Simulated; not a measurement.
# Thickness series of a CoSi2/CaF2/CoSi2 junction, part 6 of 6

How fast does the current through CoSi2/CaF2/CoSi2 fall with each added layer? Both electrodes are CoSi2 fluorite(111) turned by 180 degrees (type B); the barrier is CaF2 fluorite(111) (whole trilayers). In the first transport cell, after relaxation, the nearest pair of electrode and barrier is Si–F at 2.73 Å, along the normal, too long for a bond, at the lower face and Si–F at 2.73 Å, along the normal, too long for a bond, at the upper one. A gap without bonds adds to the barrier. All share a net of side 3.79 Å, which strains the lower electrode by +0.0 % and the barrier by -2.7 %, against typed lattice constants near PBE's. The first steps treat the bulk electrodes alone.

PBE DFT, plane waves, PAW files (the session's first sound run).

So far, transmission at the energy nearest the Fermi level, one spin: step 4 (T(E) of the junction) 2.0e-7; step 5 (conductance on a fine mesh, atomic planes in the barrier 6, gap between the …) 1.8e-5; step 6 (conductance, 61 atoms) 2.7e-7.

## 8. Conductance on a fine mesh, atomic planes in the barrier 18, gap between the electrodes 23.45 Å

Level of this step: PBE DFT, plane waves, PAW files; ballistic transmission by layer matching between semi-infinite leads.

System of this step: CoSi2/CaF2/CoSi2. The cell holds 70 atoms: 18 Co, 34 Si, 12 F and 6 Ca. Cell: a = 3.790 Å, b = 3.790 Å, c = 88.273 Å, α = 90.0°, β = 90.0°, γ = 120.0°. Regions: left electrode, 26 atoms (9 Co and 17 Si); barrier, 18 atoms (12 F and 6 Ca); right electrode, 26 atoms (17 Si and 9 Co). Vacuum lies along c.

Barrier layers are added or taken out in the middle, and the relaxed faces stay.

input.yaml reads:

```yaml
crystal:
  lattice:
    - [3.79, 0.0, 0.0]
    - [-1.895, 3.2822362803, 0.0]
    - [0.0, 0.0, 88.2732746848]
  atoms:
    - { symbol: Co, position: [0.33333333, 0.66666667, 0.0792991993] }
    - { symbol: Si, position: [0.0, 0.0, 0.0880336958] }
    - { symbol: Si, position: [0.33333333, 0.66666667, 0.105588194] }
    - { symbol: Co, position: [0.0, 0.0, 0.1143226905] }
    - { symbol: Si, position: [0.66666667, 0.33333333, 0.1230571871] }
    - { symbol: Si, position: [0.0, 0.0, 0.1406116852] }
    - { symbol: Co, position: [0.66666667, 0.33333333, 0.1493461818] }
    - { symbol: Si, position: [0.33333333, 0.66666667, 0.1580806784] }
    - { symbol: Si, position: [0.66666667, 0.33333333, 0.1756351765] }
    - { symbol: Co, position: [0.33333333, 0.66666667, 0.1843696731] }
    - { symbol: Si, position: [0.0, 0.0, 0.1931041696] }
    - { symbol: Si, position: [0.33333333, 0.66666667, 0.2106586678] }
    - { symbol: Co, position: [0.0, 0.0, 0.2193931643] }
    - { symbol: Si, position: [0.66666667, 0.33333333, 0.2281276609] }
    - { symbol: Si, position: [0.0, 0.0, 0.245682159] }
    - { symbol: Co, position: [0.66666667, 0.33333333, 0.2544166556] }
    - { symbol: Si, position: [0.33333333, 0.66666667, 0.2631511521] }
    - { symbol: Si, position: [0.66666667, 0.33333333, 0.2807056503] }
    - { symbol: Co, position: [0.33333333, 0.66666667, 0.2894401468] }
    - { symbol: Si, position: [0.0, 0.0, 0.2981746434] }
    - { symbol: Si, position: [0.33333333, 0.66666667, 0.3157291415] }
    - { symbol: Co, position: [0.0, 0.0, 0.3244636381] }
    - { symbol: Si, position: [0.66666667, 0.33333333, 0.3331981347] }
    - { symbol: Si, position: [0.0, 0.0, 0.3507526328] }
    - { symbol: Co, position: [0.66666667, 0.33333333, 0.3594871294] }
    - { symbol: Si, position: [0.33333333, 0.66666667, 0.367152847] }
    - { symbol: F, position: [0.33333333, 0.66666667, 0.3980263279] }
    - { symbol: Ca, position: [0.66666667, 0.33333333, 0.407420496] }
    - { symbol: F, position: [0.0, 0.0, 0.4169472928] }
    - { symbol: F, position: [0.66666667, 0.33333333, 0.4349209264] }
    - { symbol: Ca, position: [0.0, 0.0, 0.4444505408] }
    - { symbol: F, position: [0.33333333, 0.66666667, 0.4539802091] }
    - { symbol: F, position: [0.0, 0.0, 0.4719538221] }
    - { symbol: Ca, position: [0.33333333, 0.66666667, 0.4814834365] }
    - { symbol: F, position: [0.66666667, 0.33333333, 0.4910131048] }
    - { symbol: F, position: [0.33333333, 0.66666667, 0.5089867179] }
    - { symbol: Ca, position: [0.66666667, 0.33333333, 0.5185163322] }
    - { symbol: F, position: [0.0, 0.0, 0.5280460005] }
    - { symbol: F, position: [0.66666667, 0.33333333, 0.5460196136] }
    - { symbol: Ca, position: [0.0, 0.0, 0.555549228] }
    - { symbol: F, position: [0.33333333, 0.66666667, 0.5650788963] }
    - { symbol: F, position: [0.0, 0.0, 0.5830525093] }
    - { symbol: Ca, position: [0.33333333, 0.66666667, 0.5925793096] }
    - { symbol: F, position: [0.66666667, 0.33333333, 0.6019733964] }
    - { symbol: Si, position: [0.66666667, 0.33333333, 0.632847149] }
    - { symbol: Co, position: [0.33333333, 0.66666667, 0.6405128706] }
    - { symbol: Si, position: [0.0, 0.0, 0.6492473672] }
    - { symbol: Si, position: [0.33333333, 0.66666667, 0.6668018653] }
    - { symbol: Co, position: [0.0, 0.0, 0.6755363619] }
    - { symbol: Si, position: [0.66666667, 0.33333333, 0.6842708585] }
    - { symbol: Si, position: [0.0, 0.0, 0.7018253566] }
    - { symbol: Co, position: [0.66666667, 0.33333333, 0.7105598532] }
    - { symbol: Si, position: [0.33333333, 0.66666667, 0.7192943497] }
    - { symbol: Si, position: [0.66666667, 0.33333333, 0.7368488479] }
    - { symbol: Co, position: [0.33333333, 0.66666667, 0.7455833444] }
    - { symbol: Si, position: [0.0, 0.0, 0.754317841] }
    - { symbol: Si, position: [0.33333333, 0.66666667, 0.7718723391] }
    - { symbol: Co, position: [0.0, 0.0, 0.7806068357] }
    - { symbol: Si, position: [0.66666667, 0.33333333, 0.7893413322] }
    - { symbol: Si, position: [0.0, 0.0, 0.8068958304] }
    - { symbol: Co, position: [0.66666667, 0.33333333, 0.8156303269] }
    - { symbol: Si, position: [0.33333333, 0.66666667, 0.8243648235] }
    - { symbol: Si, position: [0.66666667, 0.33333333, 0.8419193216] }
    - { symbol: Co, position: [0.33333333, 0.66666667, 0.8506538182] }
    - { symbol: Si, position: [0.0, 0.0, 0.8593883148] }
    - { symbol: Si, position: [0.33333333, 0.66666667, 0.8769428129] }
    - { symbol: Co, position: [0.0, 0.0, 0.8856773095] }
    - { symbol: Si, position: [0.66666667, 0.33333333, 0.894411806] }
    - { symbol: Si, position: [0.0, 0.0, 0.9119663042] }
    - { symbol: Co, position: [0.66666667, 0.33333333, 0.9207008007] }
kpoints:
  mp_grid: { grid: [8, 8, 1] }
scf:
  occupations: { method: fermi_dirac, width: 0.1 }
  max_iter: 150
hamiltonian:
  xc: pbe
output:
  transmission:
    kmesh: [24, 24]
    e_range: [-0.26, 0.27]
    de: 0.0375
    leads: [[11, 14], [56, 59]]
```

The run is started by

```bash
$ dft run input.yaml --threads 8 --pin off --max-ram 24576MiB --backend cpu --events-out ev --progress --plain --runs-dir out
```

Numbers of over 12 decimals in the logs are rounded to 6 here.

The log of the run:

```text
[...]
Crystal: 70 atoms, lattice volume = 1098.091 Å³
Basis set: ecut = 420 eV, 21535 PW (Γ)
Bands: 363, of which v1, the nominal top of the filled ones, is band 293 counted from 1 (292 counted from 0)
Symmetry: 12 space group operations
[...]
k-points: 10 of 64
[...]
channels       : 1.307292e0 a spin
[...]
slowest decay  : 0.0874 /Å at (0.3333, 0.2083)
[...]
filled         : 10.8 meV over the level at which it is neutral
    channels       : 1.307292e0 a spin
[...]
slowest decay  : 0.0874 /Å at (0.3333, 0.2083)
  junction   : crystal 0 to crystal 1, 20.91 to 67.36 Å
    transmission   : 1.288815e-12 a spin
[...]
resistance     : 1.2479e9 Ω µm² beyond half of each lead's own
[key lines of the parts left out:]
SCF converged after 12 iterations
Free energy (F): -134545.177904 eV
Fermi energy:    8.763830 eV
```

Run time: 3.3 min. Hardware: 8 threads of Arm Neoverse V2, shared host; peak memory 14 GiB.

G = 801 S/m² (1/G = 1.2e9 Ω µm²), 4.5e-4 times the step before of this kind. The largest error estimate is 12 %, from the mesh across the current. In the worse lead the potential repeats within 7.2 meV, which the program lets pass.

## 9. Conductance on a fine mesh, atomic planes in the barrier 21, gap between the electrodes 26.72 Å

System of this step: CoSi2/CaF2/CoSi2. The cell holds 73 atoms: 18 Co, 34 Si, 14 F and 7 Ca. Its edges and angles: a = 3.790 Å, b = 3.790 Å, c = 91.542 Å, α = 90.0°, β = 90.0°, γ = 120.0°. Regions: left electrode, 26 atoms (9 Co and 17 Si); barrier, 21 atoms (14 F and 7 Ca); right electrode, 26 atoms (17 Si and 9 Co). Vacuum lies along c.

Barrier layers are added or taken out in the middle, and the relaxed faces stay.

input.yaml reads:

```yaml
crystal:
  lattice:
    - [3.79, 0.0, 0.0]
    - [-1.895, 3.2822362803, 0.0]
    - [0.0, 0.0, 91.5422896606]
  atoms:
    - { symbol: Co, position: [0.33333333, 0.66666667, 0.0764673904] }
    - { symbol: Si, position: [0.0, 0.0, 0.0848899743] }
    - { symbol: Si, position: [0.33333333, 0.66666667, 0.1018175936] }
    - { symbol: Co, position: [0.0, 0.0, 0.1102401775] }
    - { symbol: Si, position: [0.66666667, 0.33333333, 0.1186627614] }
    - { symbol: Si, position: [0.0, 0.0, 0.1355903808] }
    - { symbol: Co, position: [0.66666667, 0.33333333, 0.1440129647] }
    - { symbol: Si, position: [0.33333333, 0.66666667, 0.1524355486] }
    - { symbol: Si, position: [0.66666667, 0.33333333, 0.169363168] }
    - { symbol: Co, position: [0.33333333, 0.66666667, 0.1777857519] }
    - { symbol: Si, position: [0.0, 0.0, 0.1862083357] }
    - { symbol: Si, position: [0.33333333, 0.66666667, 0.2031359551] }
    - { symbol: Co, position: [0.0, 0.0, 0.211558539] }
    - { symbol: Si, position: [0.66666667, 0.33333333, 0.2199811229] }
    - { symbol: Si, position: [0.0, 0.0, 0.2369087423] }
    - { symbol: Co, position: [0.66666667, 0.33333333, 0.2453313262] }
    - { symbol: Si, position: [0.33333333, 0.66666667, 0.2537539101] }
    - { symbol: Si, position: [0.66666667, 0.33333333, 0.2706815294] }
    - { symbol: Co, position: [0.33333333, 0.66666667, 0.2791041133] }
    - { symbol: Si, position: [0.0, 0.0, 0.2875266972] }
    - { symbol: Si, position: [0.33333333, 0.66666667, 0.3044543166] }
    - { symbol: Co, position: [0.0, 0.0, 0.3128769005] }
    - { symbol: Si, position: [0.66666667, 0.33333333, 0.3212994844] }
    - { symbol: Si, position: [0.0, 0.0, 0.3382271037] }
    - { symbol: Co, position: [0.66666667, 0.33333333, 0.3466496876] }
    - { symbol: Si, position: [0.33333333, 0.66666667, 0.3540416591] }
    - { symbol: F, position: [0.33333333, 0.66666667, 0.3838126346] }
    - { symbol: Ca, position: [0.66666667, 0.33333333, 0.3928713329] }
    - { symbol: F, position: [0.0, 0.0, 0.4020579236] }
    - { symbol: F, position: [0.66666667, 0.33333333, 0.419389711] }
    - { symbol: Ca, position: [0.0, 0.0, 0.4285790187] }
    - { symbol: F, position: [0.33333333, 0.66666667, 0.4377683784] }
    - { symbol: F, position: [0.0, 0.0, 0.4551001459] }
    - { symbol: Ca, position: [0.33333333, 0.66666667, 0.4642894536] }
    - { symbol: F, position: [0.66666667, 0.33333333, 0.4734788133] }
    - { symbol: F, position: [0.33333333, 0.66666667, 0.4908105808] }
    - { symbol: Ca, position: [0.66666667, 0.33333333, 0.4999998885] }
    - { symbol: F, position: [0.0, 0.0, 0.5091892482] }
    - { symbol: F, position: [0.66666667, 0.33333333, 0.5265210157] }
    - { symbol: Ca, position: [0.0, 0.0, 0.5357103234] }
    - { symbol: F, position: [0.33333333, 0.66666667, 0.5448996831] }
    - { symbol: F, position: [0.0, 0.0, 0.5622314506] }
    - { symbol: Ca, position: [0.33333333, 0.66666667, 0.5714207583] }
    - { symbol: F, position: [0.66666667, 0.33333333, 0.580610118] }
    - { symbol: F, position: [0.33333333, 0.66666667, 0.5979418855] }
    - { symbol: Ca, position: [0.66666667, 0.33333333, 0.6071284796] }
    - { symbol: F, position: [0.0, 0.0, 0.6161870996] }
    - { symbol: Si, position: [0.0, 0.0, 0.645958337] }
    - { symbol: Co, position: [0.66666667, 0.33333333, 0.6533503124] }
    - { symbol: Si, position: [0.33333333, 0.66666667, 0.6617728963] }
    - { symbol: Si, position: [0.66666667, 0.33333333, 0.6787005156] }
    - { symbol: Co, position: [0.33333333, 0.66666667, 0.6871230995] }
    - { symbol: Si, position: [0.0, 0.0, 0.6955456834] }
    - { symbol: Si, position: [0.33333333, 0.66666667, 0.7124733028] }
    - { symbol: Co, position: [0.0, 0.0, 0.7208958867] }
    - { symbol: Si, position: [0.66666667, 0.33333333, 0.7293184706] }
    - { symbol: Si, position: [0.0, 0.0, 0.7462460899] }
    - { symbol: Co, position: [0.66666667, 0.33333333, 0.7546686738] }
    - { symbol: Si, position: [0.33333333, 0.66666667, 0.7630912577] }
    - { symbol: Si, position: [0.66666667, 0.33333333, 0.7800188771] }
    - { symbol: Co, position: [0.33333333, 0.66666667, 0.788441461] }
    - { symbol: Si, position: [0.0, 0.0, 0.7968640449] }
    - { symbol: Si, position: [0.33333333, 0.66666667, 0.8137916643] }
    - { symbol: Co, position: [0.0, 0.0, 0.8222142481] }
    - { symbol: Si, position: [0.66666667, 0.33333333, 0.830636832] }
    - { symbol: Si, position: [0.0, 0.0, 0.8475644514] }
    - { symbol: Co, position: [0.66666667, 0.33333333, 0.8559870353] }
    - { symbol: Si, position: [0.33333333, 0.66666667, 0.8644096192] }
    - { symbol: Si, position: [0.66666667, 0.33333333, 0.8813372386] }
    - { symbol: Co, position: [0.33333333, 0.66666667, 0.8897598225] }
    - { symbol: Si, position: [0.0, 0.0, 0.8981824064] }
    - { symbol: Si, position: [0.33333333, 0.66666667, 0.9151100257] }
    - { symbol: Co, position: [0.0, 0.0, 0.9235326096] }
kpoints:
  mp_grid: { grid: [8, 8, 1] }
scf:
  occupations: { method: fermi_dirac, width: 0.1 }
  max_iter: 150
hamiltonian:
  xc: pbe
output:
  transmission:
    kmesh: [24, 24]
    e_range: [-0.26, 0.27]
    de: 0.0375
    leads: [[11, 14], [59, 62]]
```

The log of the run:

```text
[...]
Crystal: 73 atoms, lattice volume = 1138.756 Å³
Basis set: ecut = 420 eV, 22313 PW (Γ)
Bands: 378, of which v1, the nominal top of the filled ones, is band 305 counted from 1 (304 counted from 0)
Symmetry: 12 space group operations
[...]
k-points: 10 of 64
[...]
channels       : 1.307292e0 a spin
[...]
slowest decay  : 0.0874 /Å at (0.3333, 0.2083)
[...]
filled         : 10.8 meV over the level at which it is neutral
    channels       : 1.307292e0 a spin
[...]
slowest decay  : 0.0874 /Å at (0.3333, 0.2083)
  junction   : crystal 0 to crystal 1, 20.91 to 70.63 Å
    transmission   : 3.115651e-14 a spin
[...]
resistance     : 5.1452e10 Ω µm² beyond half of each lead's own
[key lines of the parts left out:]
SCF converged after 12 iterations
Free energy (F): -137984.965414 eV
Fermi energy:    8.717101 eV
```

Elapsed: 3.6 min, on 8 threads; peak memory 14 GiB; 24 min of CPU time.

One spin. Table of transmission, zone mean by energy, zero at the Fermi level:

```csv
energy (eV),"transmission, zone mean"
-0.260,1.7e-14
-0.223,1.9e-14
-0.185,2.0e-14
-0.147,2.2e-14
-0.110,2.4e-14
-0.072,2.6e-14
-0.035,2.9e-14
0.003,3.1e-14
0.040,3.4e-14
0.077,3.7e-14
0.115,4.1e-14
0.152,4.5e-14
0.190,4.9e-14
0.228,5.4e-14
0.265,5.9e-14
```

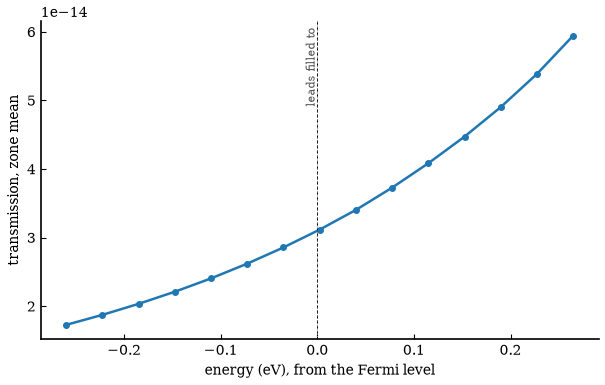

Transmission, zone mean, plotted against energy.

G = 19.4 S/m² (1/G = 5.1e10 Ω µm²), 0.024 times the step before of this kind. Apart from band edges and resonances, the largest error estimate is 15 %, from the mesh across the current. For edges and narrow resonances that could lie between the energies solved the program puts 64 %, while dropping every other energy moves G by 0 %. In the worse lead the potential repeats within 7.2 meV, which the program lets pass.

## 10. Comparing the runs

Times are for 8 threads of Arm Neoverse V2, shared host. The series side by side:

```csv
no.,gap between the electrodes (Å),junction conductance (S/m²),added resistance times area (Ω um²),time,memory (GiB)
1,10.38,1.12e10,89.22,2.6 min,11
2,13.65,1.46e8,6836,2.8 min,12
3,16.92,1777300,562650,2.9 min,13
4,23.45,801.3,1.25e9,3.3 min,14
5,26.72,19.44,5.15e10,3.6 min,14
```

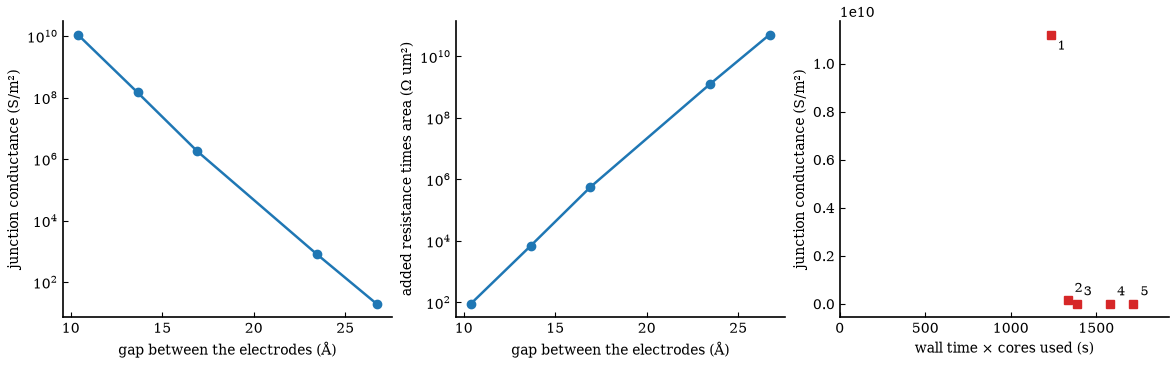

The series as plots; the last panel sets the first result against cost, with the runs numbered as in the table.

The runs together. The transmission, zone mean by energy, zero at the Fermi level:

```csv
energy (eV),10.38,13.65,16.92,23.45,26.72
-0.260,1.9e-5,1.8e-7,1.9e-9,7.5e-13,1.7e-14
-0.223,2.1e-5,1.9e-7,2.1e-9,8.1e-13,1.9e-14
-0.185,2.4e-5,2.1e-7,2.2e-9,8.7e-13,2.0e-14
-0.147,1.9e-5,2.0e-7,2.3e-9,9.4e-13,2.2e-14
-0.110,1.9e-5,2.1e-7,2.4e-9,1.0e-12,2.4e-14
-0.072,1.9e-5,2.4e-7,2.6e-9,1.1e-12,2.6e-14
-0.035,1.8e-5,2.4e-7,2.7e-9,1.2e-12,2.9e-14
0.003,1.8e-5,2.7e-7,2.9e-9,1.3e-12,3.1e-14
0.040,1.5e-5,1.8e-7,2.9e-9,1.4e-12,3.4e-14
0.077,1.6e-5,1.9e-7,3.1e-9,1.5e-12,3.7e-14
0.115,1.6e-5,2.0e-7,3.4e-9,1.6e-12,4.1e-14
0.152,1.5e-5,2.0e-7,3.5e-9,1.8e-12,4.5e-14
0.190,1.4e-5,1.9e-7,3.6e-9,1.9e-12,4.9e-14
0.228,1.3e-5,2.0e-7,3.8e-9,2.1e-12,5.4e-14
0.265,1.4e-5,2.1e-7,4.2e-9,2.3e-12,5.9e-14
```

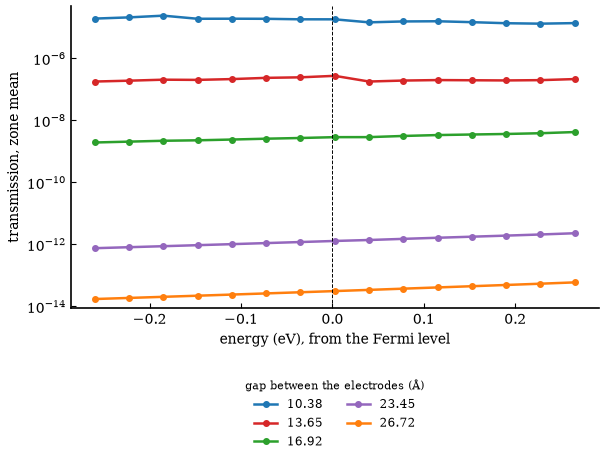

Transmission, zone mean against energy.

## 11. Decay with thickness

This step: Fit of the logarithm of the conductance against the barrier's thickness, from PBE DFT, plane waves, PAW files.

No new run: the logarithm is fitted against the thickness.

This step gave:

```
decay constant of the conductance : 1.23 Å⁻¹
r.m.s. misfit of ln G             : 0.25
```

From the end points alone, β = ln(1.12e+10 / 19.4) / 16.34 Å = 20.17 / 16.34 Å = 1.23 Å⁻¹. One end point carries an error estimate of 46 %; a factor of 1.5 on it would move β by 0.02 Å⁻¹.

## 12. What came out

```yaml
1_g_at_10p4_a_gap: 89.2 Ω um²
1_g_at_26p7_a_gap: 5.1e10 Ω um²
decay_constant_beta: 1.23 Å⁻¹
```

**Reading.** A fit of ln G against d gives β = 1.2 Å⁻¹, and step by step the slopes are 1.33, 1.35, 1.18 and 1.14 Å⁻¹. They agree within a fifth, so G falls as one exponential, by a factor of ten every 1.9 Å. At the Fermi level the layers of the barrier in the wide-window run (9 planes) hold from 2.1e-4 to 0.035 states an eV and atom. A semilocal functional narrows gaps, which tends to make the decay too slow. For band edges and narrow resonances between the energies solved the program's estimate reaches 64 %, so such features can't be ruled out. The program's largest other error estimate on these conductances is 281 %, from the leads' potential steps, in the run that gave 1.5e8 S/m², so that value may be off by a large factor, and what is derived from it shares the doubt. No spin-orbit coupling, phonons, disorder or image charges enter; the interfaces are ordered, one cell wide and lattice-matched by strain. Semilocal gaps are too small, which can bring a band edge of the barrier nearer to the Fermi level than it is.

[Logs are printed without paths, hosts, clocks, repeated set-up lines and the standing remarks that a program may print on its own settings, such as how far it seeks lower states.]

[Hosts, paths, dates, database ids (printed as entryN), source tags and the programs' standing remarks are cut or masked in the printed files.]
